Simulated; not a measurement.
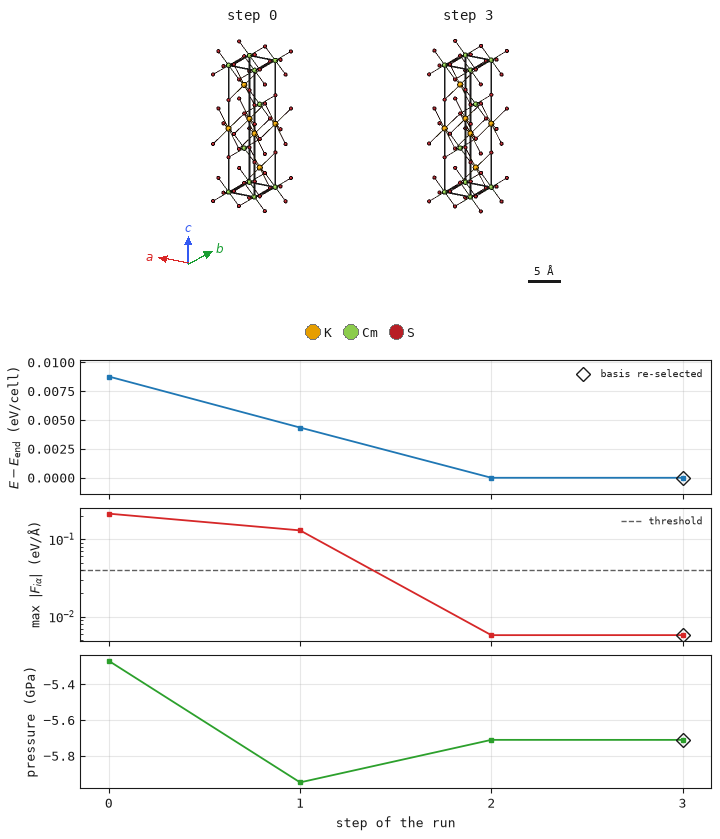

First and last geometry of a relaxation of solid KCmS2 (built on the NaFeO2 type) (coarse preliminary run), with the history of the run. The picture is a ball-and-stick view of the conventional cell (3 times the calculation's cell), seen from a free direction. Lengths and directions refer to the drawn axes.

Case: volume 32.351 Å^3/atom.

These are results of DFT PBEsol, scalar-relativistic, plane waves, PAW, not measurements.

Input
```yaml
crystal:
  lattice:
    - [2.163143957, 1.2488917458, 7.9834478301]
    - [-2.163143957, 1.2488917458, 7.9834478301]
    - [0.0, -2.4977834917, 7.9834478301]
  atoms:
    - { symbol: K, position: [0.5, 0.5, 0.5] }
    - { symbol: Cm, position: [0.0, 0.0, 0.0], spin: 7.35 }
    - { symbol: S, position: [0.2742523286, 0.2742523286, 0.2742523286] }
    - { symbol: S, position: [0.7257476714, 0.7257476714, 0.7257476714] }
basis:
  ecutwfc: 420
  ecutrho_ratio: 4
kpoints:
  mp_grid: { grid: [6, 6, 6] }
hamiltonian:
  xc: pbesol
scf:
  occupations: { method: gaussian, width: 0.05 }
output:
  forces: true
  stress: true
  eigenvalues: true
  populations: true
magnetization:
  spin_polarized: true
relax:
  f_tol: 0.04
  max_steps: 40
  cell: { stress_tol: 0.4, fix: [volume] }
```

Launched with:
```bash
dft run input.yaml --threads 4 --pin off --max-ram 4096MiB --backend cpu --events-out ev --progress --plain --runs-dir out
```

Question: What do the curves and the structures tell?

Answer: It converged. After 2 accepted moves (3 points after the start) the energy has fallen by 8.8 meV per cell of the calculation. Largest force component: 0.22 eV/Å at the start, 0.0058 eV/Å at the end. The pressure goes from −5.27 to −5.71 GPa. At 1 point the geometry stayed and the basis and grid were re-selected for the new cell (energy shift of less than 0.05 meV per cell of the calculation at most each time). The largest moves relative to the cell, 0.039 Å, are those of S3 and S4. S4 goes along +c. K and Cm stay in place. The drawn cell changes at constant volume: a = b 4.326 → 4.320 Å (−0.1 %), c 23.950 → 24.017 Å (+0.3 %). Among the contacts that change: K1–S3 3.589 → 3.563 Å, Cm2–S3 2.871 → 2.889 Å. The space group stays R-3m (No. 166). The run may lie on a higher electronic state than the lowest, so the end point isn't shown to be the ground-state structure. Cost: 16 s on 4 threads of Arm Neoverse V1 (shared host), peak memory 0.59 GiB.
